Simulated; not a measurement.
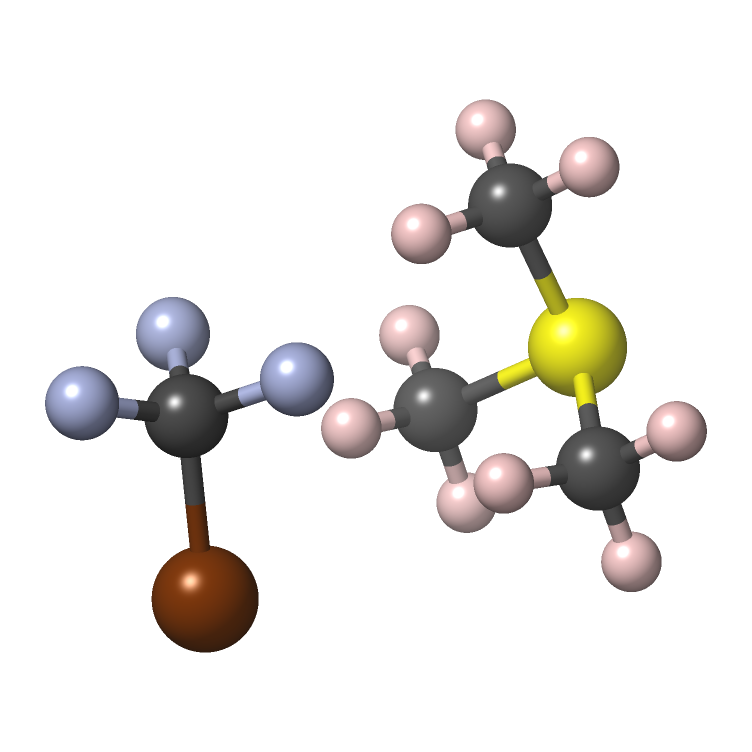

The picture shows a molecular structure as a ball-and-stick model. Colours: carbon dark grey, sulfur yellow, hydrogen pink, fluorine light blue, bromine brown.

Charge +1, singlet. The geometry was computed by an optimisation with PBE0-D4/def2-TZVP. No frequency run is at hand to confirm it as a minimum.

Description:

The species is C4H9BrF3S(+). Its SMILES string is `C[S+](C)C.FC(F)(F)Br`. Judged by distances it falls into 2 fragments: C3H9S, CBrF3. It has no ring. Among its groups: C–F bond, C–Br bond. The point group is Cs. Coordination: 4 C tetrahedral; 1 S trigonal pyramidal.

The PBE0-D4/def2-TZVP relaxation behind this (18 atoms in its input) took 63 s on one NVIDIA H100 GPU, with 11 threads (processor not recorded). The program was a development build.
